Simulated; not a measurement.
A series of calculations on CH3Cl2

### Relaxation

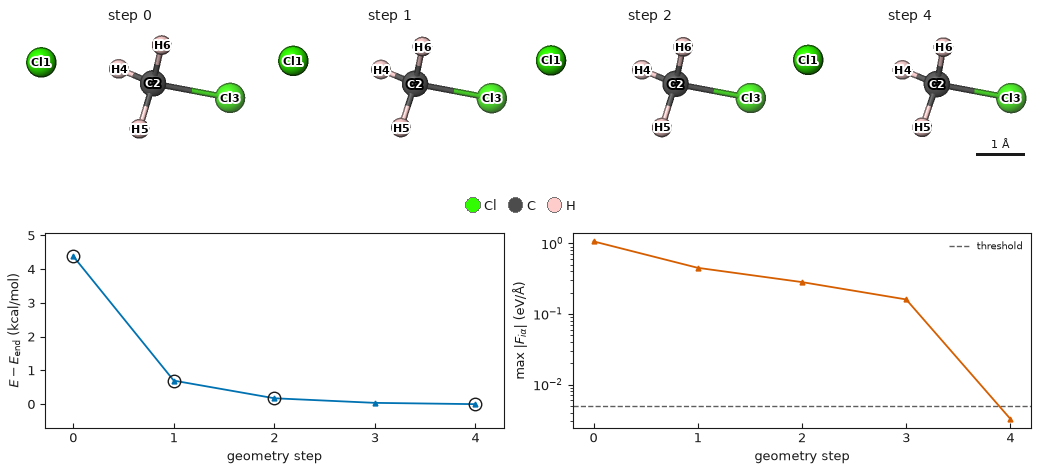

Frames of a relaxation of CH3Cl2 (charge −1) (started from a transition state, displaced along its imaginary mode), marked on the history of the run. The picture is a ball-and-stick view, seen at a tilt.

Level of theory: RKS PBE0-D4/def2-TZVPD.

Input file:
```yaml
crystal:
  periodic: [false, false, false]
  atoms:
    - {symbol: Cl, position_ang: [-1.579358, -0.220094, 1.822477]}
    - {symbol: C, position_ang: [0.195607, 0.027257, -0.225651]}
    - {symbol: Cl, position_ang: [1.419416, 0.197827, -1.637909]}
    - {symbol: H, position_ang: [-0.397400, -0.899636, -0.428884]}
    - {symbol: H, position_ang: [0.801004, -0.053858, 0.711939]}
    - {symbol: H, position_ang: [-0.439270, 0.948505, -0.241972]}
basis:
  gaussian: {orbitals: def2-TZVPD}
total_charge: -1
hamiltonian: {xc: pbe0, dispersion: d4}
relax: {f_tol: 0.005, max_steps: 200}
```

Run as
```bash
dft run in.yaml --threads 2 --pin off --events-out ev --progress --plain --max-ram 4352MiB
```

### What happens along the run?

After 4 geometry steps the energy has fallen by 4.39 kcal/mol. The largest force component goes from 1.1 to 0.0032 eV/Å. The largest move after the best rigid fit is that of Cl1, 0.32 Å. Largest moves by element: Cl 0.32 Å, C 0.09 Å, H 0.08 Å. Among the contacts that change: Cl1–C2 2.721 → 3.134 Å, C2–Cl3 1.877 → 1.814 Å, C2–H4 1.119 → 1.083 Å. Among the angles between lasting bonds that change: Cl3–C2–H4 106.5° → 108.6°. From step 0 to 1: Cl1 moves most (0.19 Å), energy −3.69 kcal/mol. From step 1 to 2: Cl1 moves most (0.06 Å), energy −0.52 kcal/mol. From step 2 to 4: Cl1 moves most (0.07 Å), energy −0.17 kcal/mol.

```
step  E − E(0), kcal/mol  largest force component, eV/Å
   0                0.00                         1.0674
   1               -3.69                         0.4506
   2               -4.21                         0.2828
   3               -4.35                         0.1605
   4               -4.39                         0.0032
```

Limits of the set-up: the start holds two separate molecules, 2.6 Å apart at their closest, whose relative position is a soft coordinate.

### Relaxation

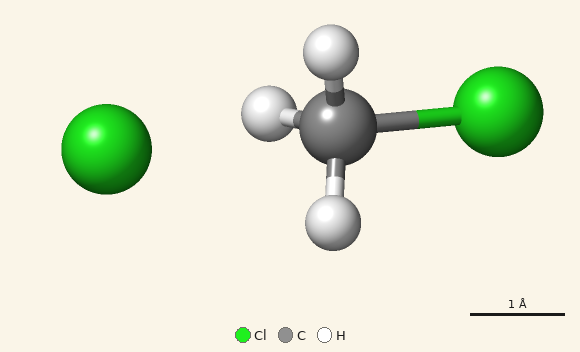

This is the input geometry for a relaxation of CH₃Cl₂ (charge −1) (started from a transition state, displaced along its imaginary mode). A ball-and-stick model, seen at a tilt.

These are results of RKS PBE0-D4/def2-TZVPD, not measurements.

Input file:
```yaml
crystal:
  periodic: [false, false, false]
  atoms:
    - {symbol: Cl, position_ang: [-1.425580, -0.198676, 1.644962]}
    - {symbol: C, position_ang: [-0.195773, -0.027279, 0.225844]}
    - {symbol: Cl, position_ang: [1.585031, 0.220878, -1.828967]}
    - {symbol: H, position_ang: [-0.372835, -0.895138, -0.455830]}
    - {symbol: H, position_ang: [0.823827, -0.050419, 0.683145]}
    - {symbol: H, position_ang: [-0.414670, 0.950635, -0.269154]}
basis:
  gaussian: {orbitals: def2-TZVPD}
total_charge: -1
hamiltonian: {xc: pbe0, dispersion: d4}
relax: {f_tol: 0.005, max_steps: 200}
```

Run as
```bash
dft run in.yaml --threads 2 --pin off --events-out ev --progress --plain --max-ram 4352MiB
```

**Where does the relaxation end?**

Cl3 moves most after the best rigid fit: 0.31 Å. Largest moves by element: Cl 0.31 Å, C 0.09 Å, H 0.08 Å. Some distances before and after: C2–Cl3 2.730 → 3.136 Å, Cl1–C2 1.886 → 1.814 Å, C2–H4 1.118 → 1.083 Å. Among the angles between lasting bonds that change: Cl1–C2–H4 106.6° → 108.6°. The energy falls by 17.6 kJ/mol in 4 geometry steps. The largest force component goes from 1.1 to 0.0045 eV/Å. The run took 14 s on 2 threads of Arm Neoverse V2 (shared host).

The structure at the end:

```xyz
6

Cl   -1.4395   -0.2006    1.6611
C    -0.2563   -0.0357    0.2958
Cl    1.7888    0.2493   -2.0641
H    -0.4000   -0.8639   -0.3878
H     0.7471   -0.0543    0.7040
H    -0.4401    0.9052   -0.2089
```

After the run, drawn alike:

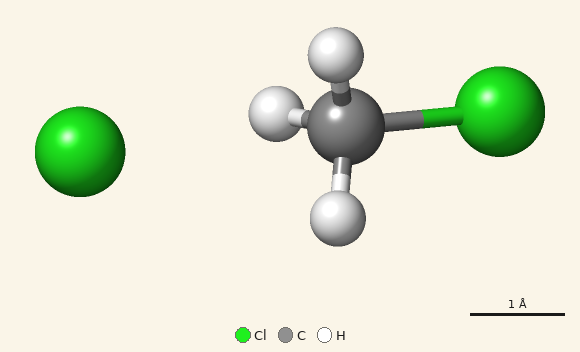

Limits of the set-up: the start holds two separate molecules, 2.6 Å apart at their closest, whose relative position is a soft coordinate.

### Reaction

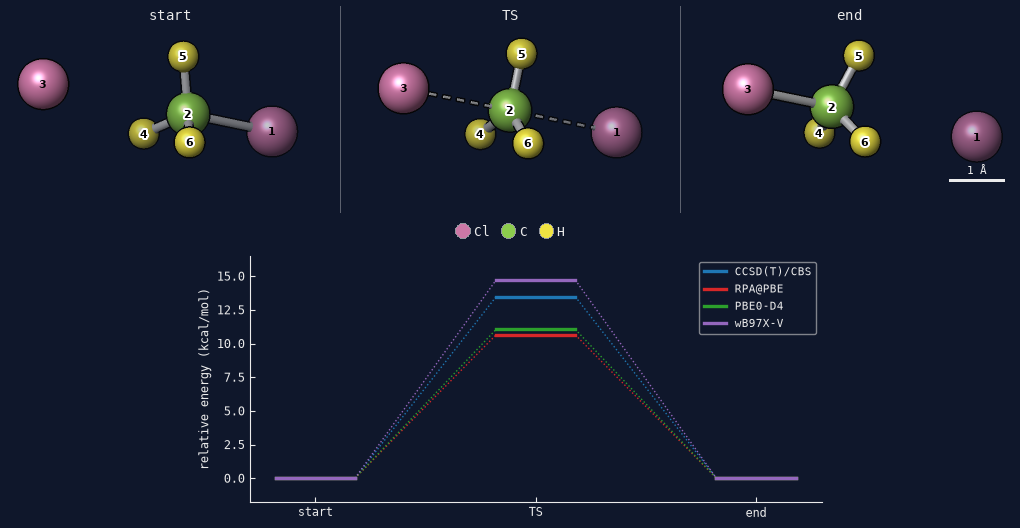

A reaction step of CH₃Cl₂ (charge −1), with its energy diagram. The picture is a ball-and-stick view, seen at a tilt. Dashed sticks mark bonds that form or break.

Stationary points at PBE0-D4/def2-TZVPD, single-point energies with CCSD(T)/CBS, RPA@PBE, PBE0-D4, wB97X-V (def2-TZVPPD where no basis is named). The energies are electronic, without zero-point or thermal terms, and both ends are the minima reached downhill from the saddle, with any fragments still in contact. CCSD(T)/CBS stands for a frozen-core estimate: MP2 correlation extrapolated from def2-TZVPPD and def2-QZVPPD, CCSD(T) minus MP2 from the smaller set.

**Describe the step and its energetics.**

From the start over the saddle to the end, a bond forms: C2–Cl3 (3.14 → 2.30 → 1.81 Å). A bond breaks: Cl1–C2 (1.81 → 2.30 → 3.13 Å). The saddle has one imaginary mode, 416i cm⁻¹. With CCSD(T)/CBS the barrier is 13.5 kcal/mol from the start and 13.5 kcal/mol from the end, and the end lies 0.0 kcal/mol above the start.

```
      level  barrier from the start (kcal/mol)  barrier from the end (kcal/mol)  the end less the start (kcal/mol)
CCSD(T)/CBS                               13.5                             13.5                                0.0
    RPA@PBE                               10.6                             10.6                                0.0
    PBE0-D4                               11.0                             11.0                                0.0
    wB97X-V                               14.7                             14.7                                0.0
```

Against CCSD(T)/CBS, wB97X-V comes closest on the barrier from the start (+1.2 kcal/mol) and RPA@PBE misses most (−2.8 kcal/mol).

Limits of the set-up: the start holds two separate molecules, 3.0 Å apart at their closest, whose relative position is a soft coordinate.

### Path

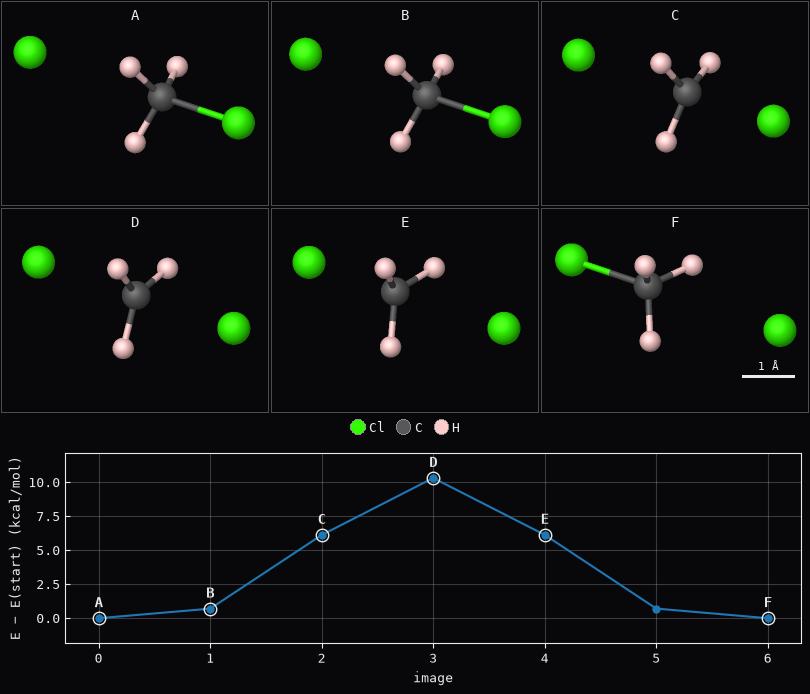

NEB run on CH3Cl2 (charge −1), made up of CH3Cl and Cl. Images are numbered from 0 (start) to 6 (end). Frames A to F are images 0, 1, 2, 3, 4, 6. A ball-and-stick model, seen at a tilt.

All numbers below come from an electronic-structure code, RKS PBE0-D4/def2-SVPD.

The input:
```yaml
crystal:
  periodic: [false, false, false]
  atoms:
    - {symbol: Cl, position_ang: [-1.439484, -0.200596, 1.661056]}
    - {symbol: C, position_ang: [-0.256326, -0.035725, 0.295767]}
    - {symbol: Cl, position_ang: [1.788798, 0.249301, -2.064068]}
    - {symbol: H, position_ang: [-0.400000, -0.863906, -0.387826]}
    - {symbol: H, position_ang: [0.747084, -0.054279, 0.703994]}
    - {symbol: H, position_ang: [-0.440072, 0.905206, -0.208923]}
basis:
  gaussian: {orbitals: def2-SVPD}
total_charge: -1
hamiltonian: {xc: pbe0, dispersion: d4}
neb:
  images: 5
  climbing: true
  max_iterations: 40
  initial_path: idpp
  final_atoms:
    - {symbol: Cl, position_ang: [-1.788035, -0.249157, 2.063258]}
    - {symbol: C, position_ang: [0.256209, 0.035699, -0.295650]}
    - {symbol: Cl, position_ang: [1.439332, 0.200602, -1.660846]}
    - {symbol: H, position_ang: [-0.338146, -0.855286, -0.459188]}
    - {symbol: H, position_ang: [0.808890, -0.045669, 0.632672]}
    - {symbol: H, position_ang: [-0.378251, 0.913811, -0.280246]}
```

Launched with:
```bash
dft run in.yaml --threads 2 --pin off --events-out ev --progress --plain --max-ram 4352MiB
```

**Describe the mechanism and the energy profile.**

The two ends have the same energy, and the highest point, image 3, lies 10.3 kcal/mol above the start. Breaking: C–Cl (1.81 → 3.13 Å). Forming: C–Cl (3.14 → 1.81 Å). The band converged in 5 iterations. The largest component of the band force went from 0.65 to 0.017 eV/Å. The climbing image converged on the top of the path. The largest force component is 0.29 eV/Å at the start and 0.27 eV/Å at the end; unless such forces sit on atoms held in place, that end is no minimum, and the barrier measured from it can be far off.

Limits of the set-up: the start holds two separate molecules, 3.0 Å apart at their closest, whose relative position is a soft coordinate.
